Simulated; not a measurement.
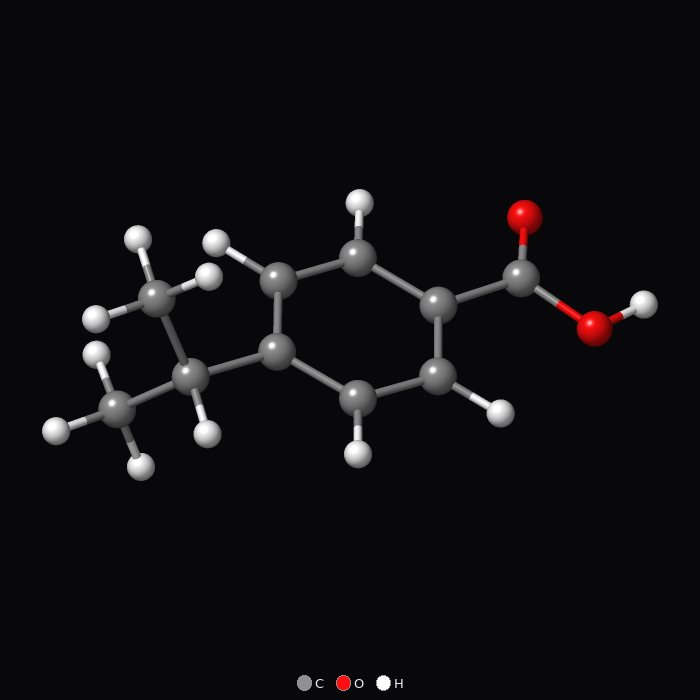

Simulated data, not a measurement (program: the program).

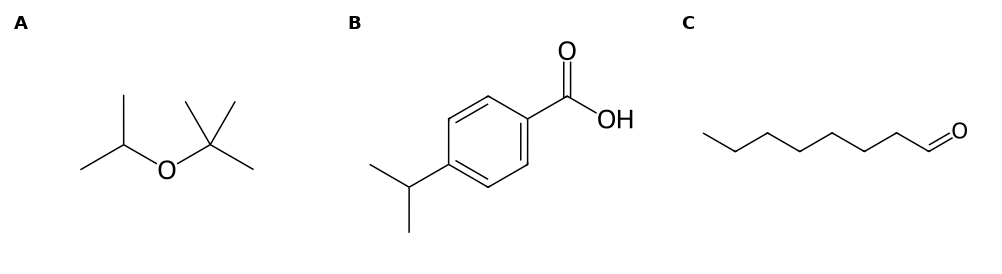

The first picture shows one of the molecules drawn in the second. Which?

Answer. B, `CC(C)c1ccc(C(=O)O)cc1`.

Timing: 3 timed runs behind this (inputs of 24 to 25 atoms) took 17 to 28 s of wall time each, on one NVIDIA H100 GPU, with 4 threads of AMD EPYC 7R13. The hosts and some GPUs were shared, and the program was a development build.
